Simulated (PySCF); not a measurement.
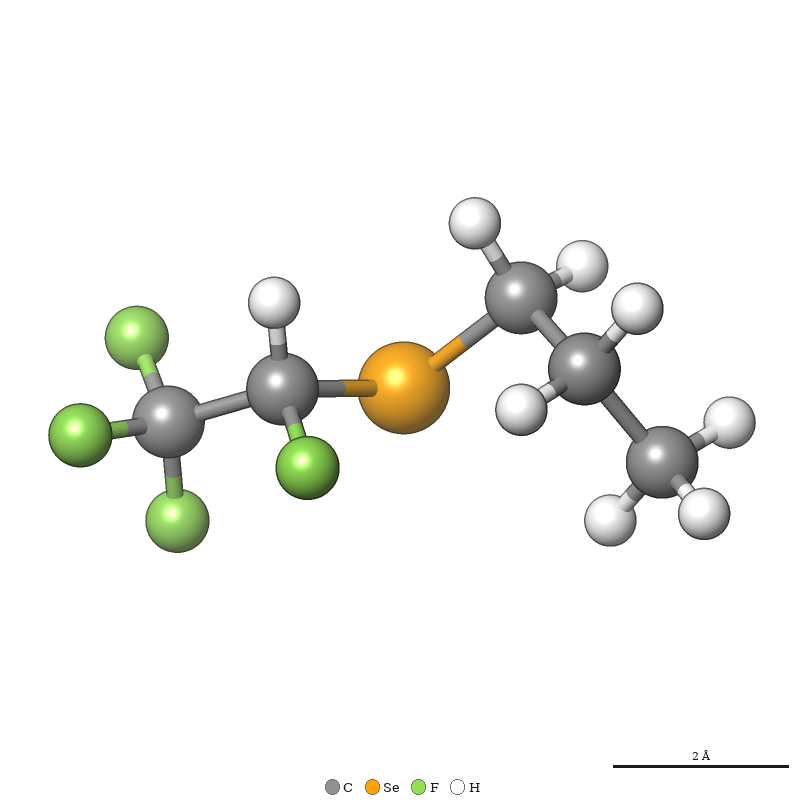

Every bond is drawn as one stick, whatever its order.

The geometry was computed by an optimisation with GFN2-xTB. No frequency run is at hand to confirm it as a minimum.

Count the atoms of each element.

C₅H₈F₄Se, 18 atoms: 5 carbon, 8 hydrogen, 4 fluorine and 1 selenium.

Write the SMILES.

CCC[Se][C@H](F)C(F)(F)F

Give the symmetry (Schoenflies symbol).

C1.

Count the bonded pairs by element.

8 C–H, 4 C–F, 3 C–C, 2 C–Se.

Does it have rings?

It has no ring.

More results for the same structure follow; atom numbers are the same in all pictures, views and colours differ.

**Geometry**

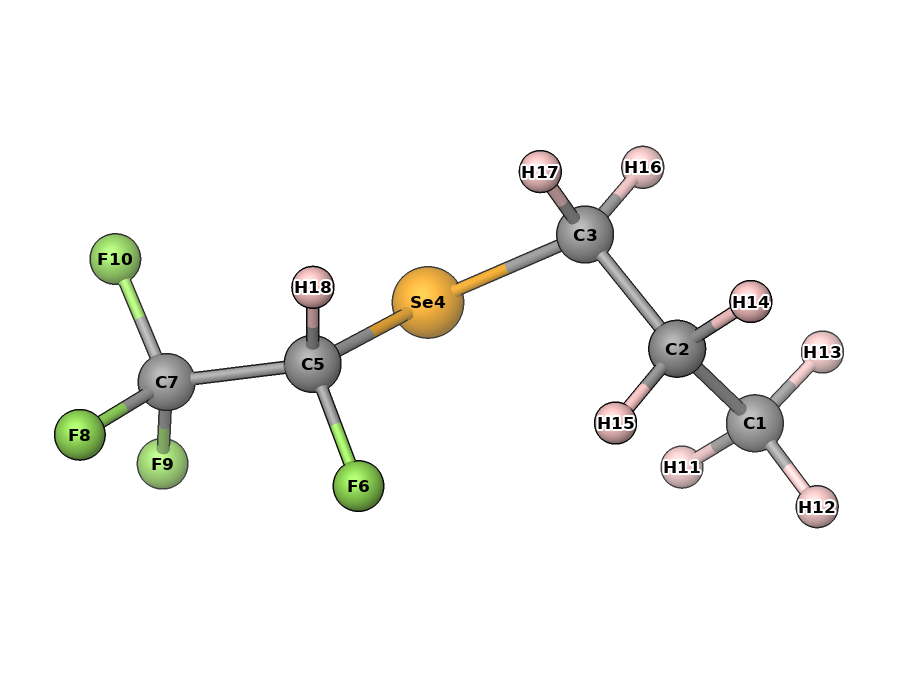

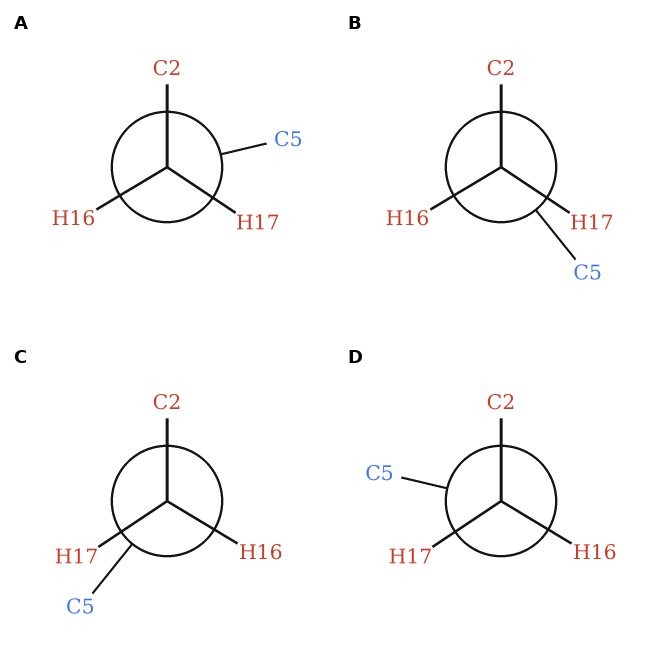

Distant atoms are faded towards the background colour. Bonds that would overlap in a projection are set slightly apart. No frequency run is at hand to confirm it as a minimum.

Which Newman projection shows the view along C3–Se4, with C3 in front?

A. The torsion angle C2–C3–Se4–C5 is 77°, synclinal (gauche).

**Electronic properties**

No frequency run is at hand to confirm it as a minimum. Level of theory: PBE0/pcSseg-1, gas phase (PySCF 2.14.0).

Give the HOMO energy (Kohn–Sham orbital) at this level.

−6.93 eV.

Give the HOMO–LUMO gap at this level.

6.82 eV.

Estimate the dipole moment.

3.16 D.

**Bond orders**

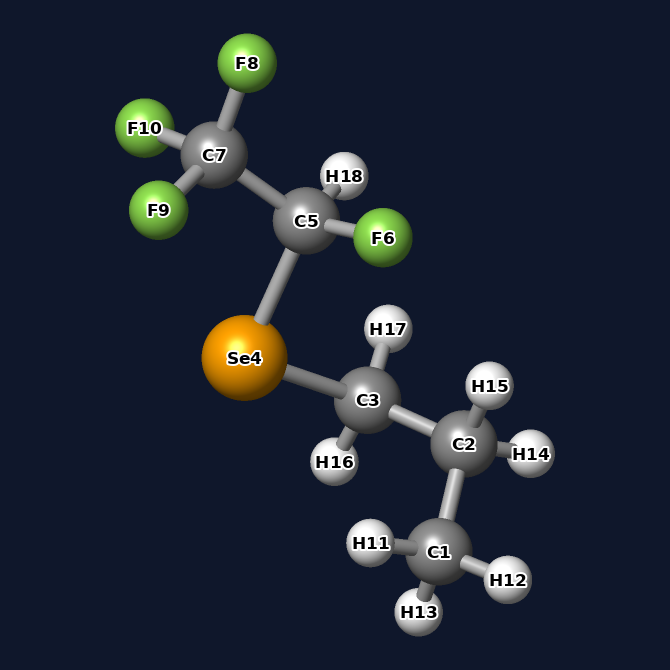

The thickness of each stick grows with its Mayer bond order. No frequency run is at hand to confirm it as a minimum. Computed with PBE0/pcSseg-1 (PySCF 2.14.0).

List the Mayer bond orders of C1–C2, C2–C3, C3–Se4, Se4–C5, C5–F6, C5–C7, C7–F8, C7–F9, C7–F10 (bonds between heavy atoms, one of each equivalent set).

| bond | Mayer order | length (Å) |
| --- | --- | --- |
| C1–C2 | 1.05 | 1.522 |
| C2–C3 | 1.00 | 1.520 |
| C3–Se4 | 1.03 | 1.979 |
| Se4–C5 | 1.00 | 1.968 |
| C5–F6 | 0.89 | 1.362 |
| C5–C7 | 0.94 | 1.519 |
| C7–F8 | 1.02 | 1.335 |
| C7–F9 | 1.01 | 1.334 |
| C7–F10 | 1.00 | 1.340 |

**NMR shielding**

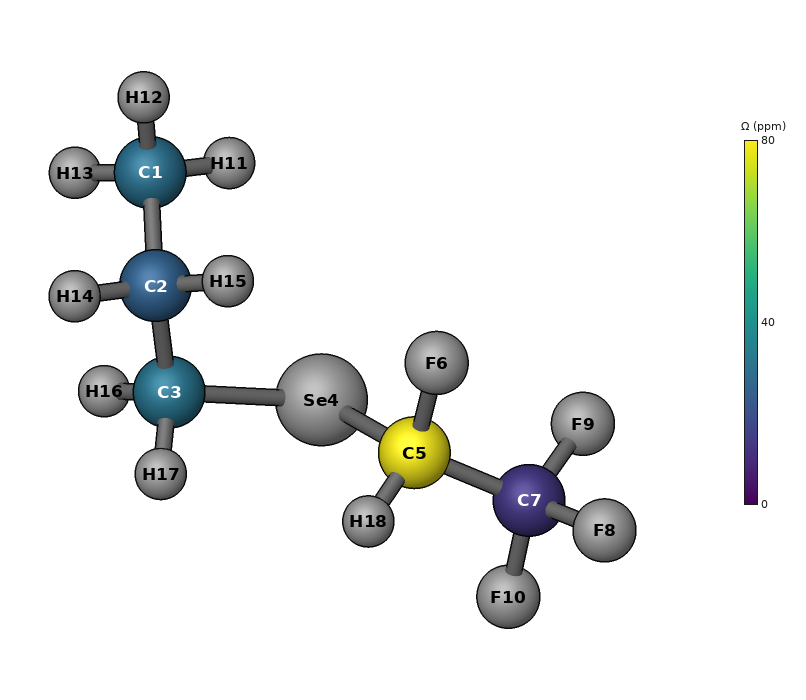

The C atoms are coloured by the span of their shielding tensor. No frequency run is at hand to confirm it as a minimum. Properties computed with GIAO PBE0/pcSseg-1 NMR shielding, non-relativistic, gas phase (PySCF 2.14.0). Principal shieldings σ11 ≤ σ22 ≤ σ33, span Ω = σ33 − σ11, skew κ = 3(σiso − σ22)/Ω.

Which C atom has the most anisotropic shielding?

C5, with a span of 78 ppm.

Give the shielding tensors of the C atoms.

```
atom    σ11    σ22    σ33   σiso     Ω      κ
  C1  158.0  172.3  187.7  172.7  29.7   0.04
  C2  148.6  154.7  173.6  159.0  24.9   0.52
  C3  126.8  143.8  157.5  142.7  30.6  −0.11
  C5   31.0   91.9  109.3   77.4  78.4  −0.56
  C7   51.2   52.0   64.3   55.8  13.2   0.87
```

Shieldings and span in ppm.

The geometry is semi-empirical. Around Se such bond lengths and angles can be off by a tenth of an ångström or more and by several degrees, and values that hang on the shape move with them.

Run time: the PBE0/pcSseg-1 NMR shielding run behind this (18 atoms in its input) took 55 s of wall time on one thread (processor not recorded).
